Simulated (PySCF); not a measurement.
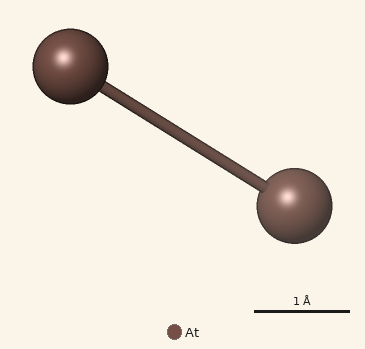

This is the input geometry for a relaxation of At₂ (charge +1, multiplicity 2). A ball-and-stick model, seen from a free direction.

All numbers below come from UKS r2SCAN, At def2-SVP with ECP60; non-relativistic Hamiltonian with scalar-relativistic core potentials; density fitting in PySCF 2.14.0.

Input file:
```
mol = gto.M(atom='''
At     0.00000     0.00000     1.50000
At     0.00000     0.00000    -1.50000''',
    basis={'At': 'def2-SVP'},
    ecp={'At': 'def2-SVP'},
    charge=1, spin=1)
mf = dft.UKS(mol, xc='R2SCAN')
mf.grids.atom_grid = (50, 194)  # f atoms: at least (60, 302), unpruned
mf = mf.density_fit()  # At def2-universal-JKFIT
mf.conv_tol = 1e-08; mf.max_cycle = 55
mf.kernel(dm0)
# quasi-Newton relaxation in Cartesian coordinates to a largest gradient under 0.00045 Eh/bohr, steps kept in the point group
```

Run as
```bash
OMP_NUM_THREADS=2 python run.py
```

Q: What does the optimiser find from here?

A: The energy falls by 15.7 kJ/mol in 4 geometry steps. Largest force component: 1.5 eV/Å at the start, 0.0016 eV/Å at the end. The largest moves after the best rigid fit, 0.096 Å, are those of At1 and At2. Some distances before and after: At1–At2 3.000 → 2.808 Å. The run took 6.8 s on 2 threads of Arm Neoverse V1, with other jobs on the host, peak memory 0.32 GiB.

Final geometry:

```xyz
2

At    0.0000    0.0000    1.4040
At    0.0000    0.0000   -1.4040
```

The end point in the same view:

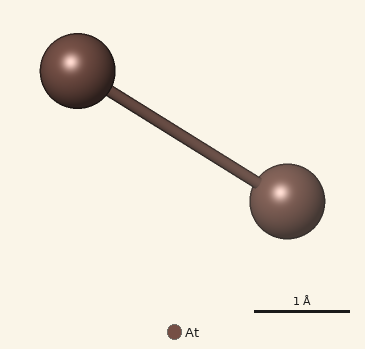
